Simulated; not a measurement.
**C₁₅H₂₁CoS₆: density, localisation and related maps**

Input file:

```
crystal:
  periodic: [false, false, false]
  atoms:
    - {symbol: Co, position_ang: [0.033463, 0.043971, -0.040454]}
    - {symbol: S, position_ang: [-0.429932, 0.354984, 2.134204]}
    - {symbol: C, position_ang: [0.933154, 0.568254, 3.127202]}
    - {symbol: C, position_ang: [0.594335, 0.732306, 4.594009]}
    - {symbol: C, position_ang: [2.294303, 0.599388, 2.779295]}
    - {symbol: C, position_ang: [2.938901, 0.479988, 1.535713]}
    - {symbol: C, position_ang: [4.452315, 0.539814, 1.539821]}
    - {symbol: S, position_ang: [2.269239, 0.248513, -0.007851]}
    - {symbol: H, position_ang: [1.178247, 1.561225, 5.043962]}
    - {symbol: H, position_ang: [-0.483887, 0.926908, 4.746748]}
    - {symbol: H, position_ang: [0.855492, -0.195090, 5.147753]}
    - {symbol: H, position_ang: [2.978589, 0.750598, 3.632828]}
    - {symbol: H, position_ang: [4.806526, 1.427482, 2.103710]}
    - {symbol: H, position_ang: [4.865179, 0.579782, 0.514680]}
    - {symbol: H, position_ang: [4.866704, -0.358720, 2.045500]}
    - {symbol: S, position_ang: [-2.146879, -0.440101, -0.270147]}
    - {symbol: C, position_ang: [-3.152796, 0.910534, -0.501964]}
    - {symbol: C, position_ang: [-4.621841, 0.559775, -0.613650]}
    - {symbol: C, position_ang: [-2.813778, 2.271624, -0.588170]}
    - {symbol: C, position_ang: [-1.571519, 2.926325, -0.520376]}
    - {symbol: C, position_ang: [-1.586594, 4.436969, -0.628722]}
    - {symbol: S, position_ang: [-0.018108, 2.272823, -0.308180]}
    - {symbol: H, position_ang: [-5.095253, 1.107034, -1.454605]}
    - {symbol: H, position_ang: [-4.774537, -0.526100, -0.759494]}
    - {symbol: H, position_ang: [-5.153219, 0.857824, 0.315786]}
    - {symbol: H, position_ang: [-3.675125, 2.946273, -0.739321]}
    - {symbol: H, position_ang: [-2.163110, 4.758180, -1.520962]}
    - {symbol: H, position_ang: [-0.564838, 4.854863, -0.694845]}
    - {symbol: H, position_ang: [-2.085009, 4.877275, 0.261482]}
    - {symbol: S, position_ang: [0.290141, -2.120934, 0.495106]}
    - {symbol: C, position_ang: [0.491496, -3.162128, -0.833604]}
    - {symbol: C, position_ang: [0.623759, -4.620160, -0.446009]}
    - {symbol: C, position_ang: [0.536278, -2.859791, -2.205147]}
    - {symbol: C, position_ang: [0.436732, -1.636751, -2.891223]}
    - {symbol: C, position_ang: [0.502405, -1.692649, -4.403391]}
    - {symbol: S, position_ang: [0.226151, -0.068459, -2.274336]}
    - {symbol: H, position_ang: [1.440083, -5.108186, -1.017030]}
    - {symbol: H, position_ang: [0.818950, -4.740890, 0.636184]}
    - {symbol: H, position_ang: [-0.316964, -5.161345, -0.685237]}
    - {symbol: H, position_ang: [0.676655, -3.737814, -2.860248]}
    - {symbol: H, position_ang: [1.397553, -2.259568, -4.733507]}
    - {symbol: H, position_ang: [0.535406, -0.682167, -4.851435]}
    - {symbol: H, position_ang: [-0.388649, -2.221858, -4.804064]}
basis:
  gaussian: {orbitals: def2-TZVP, fitting: {mean_field: def2-universal-jkfit}, initial_orbitals: start.molden}
hamiltonian: {xc: pbe0, dispersion: d4}
scf: {omitted_lower_state_checks: [starts]}
output: {forces: true, orbitals: {seedname: orbitals}}
```

Command:

```sh
dft run in.yaml --threads 2 --pin off --events-out ev --progress --plain --max-ram 20480MiB --backend cuda --devices 0, --max-vram 18GiB
```

Geometry: PBE-D4/def2-SVP; not at a stationary point (largest force 0.8 eV/Å).

The calculation used an electronic-structure code, RKS PBE0-D4/def2-TZVP.

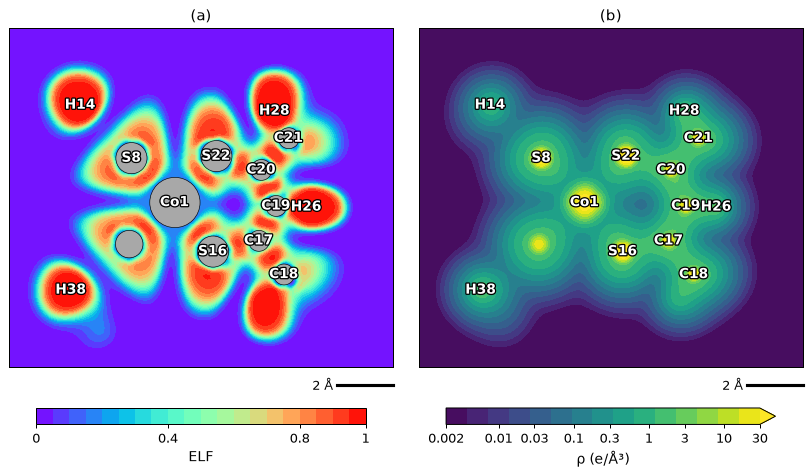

Figure 1. (a) electron localisation function; (b) electron density on the plane of atoms Co1, S22 and C20. Grey discs cover the atomic cores in the ELF map.

### Describe what can be read from this map.

- The plane passes through Co, S, H and C nuclei.
- C–C (1.41 Å): ρ at the midpoint is about 2.1 e/Å³; the ELF peaks at about 0.95 between the atoms, as expected for localised, covalent bonding.
- C–S (1.70 Å): ρ is about 1.5 e/Å³ halfway; the ELF peaks at about 0.90 between the atoms (a covalent bond).
- Co–S (2.25 Å): the density is about 0.61 e/Å³ at the midpoint; the ELF peaks at about 0.90 in the valence shell of S, 0.9 Å from its nucleus, and is about 0.60 at the midpoint.
- C–H (1.10 Å): the density is about 1.9 e/Å³ at the midpoint; the ELF climbs to about 1 towards the hydrogen, as it does in any bond to H; an ordinary covalent bond to hydrogen.
- C–C (1.51 Å): ρ is about 1.7 e/Å³ halfway; the ELF peaks at about 0.95 between the atoms: a shared electron pair.

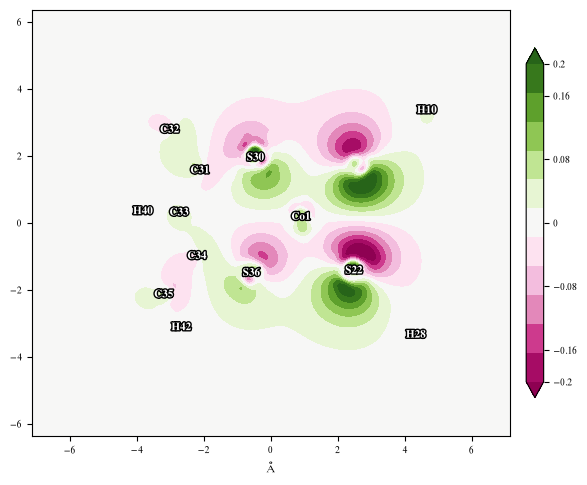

Figure 2. The HOMO on the plane of atoms Co1, S36 and C34 (values in Å⁻³ᐟ²; the overall sign is arbitrary).

### Where does this orbital lie, and at what energy?

Its weight (Hirshfeld) is mainly on S2 (about 10 %), S16 (about 10 %), S30 (about 10 %), S8 (about 10 %), S22 (about 10 %) and S36 (about 10 %). Its energy is −5.66 eV.

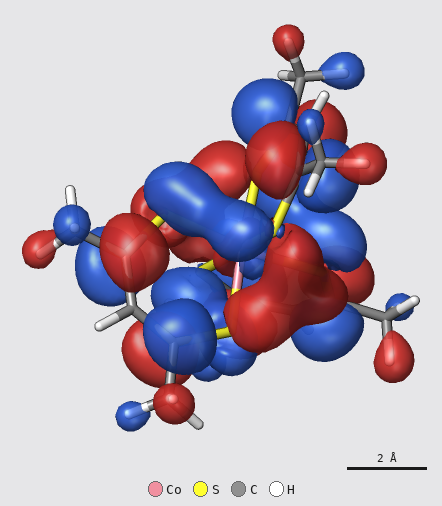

Figure 3. One frontier orbital at ±0.05 Å⁻³ᐟ² (red and blue are the two phases), seen at an oblique angle.

### Which orbital is it: HOMO or LUMO?

The LUMO, at −2.46 eV. No atom holds more than about 10 % of it (Hirshfeld); by element the shares are C 55 %, S 30 %, H 5 % and Co 5 %.

The PBE0-D4/def2-TZVP single point behind this (43 atoms in its input) needed 11 s of wall time on one NVIDIA H100 GPU, with 2 threads of AMD EPYC 7R13. The host and GPU were shared, and the program was a development build.
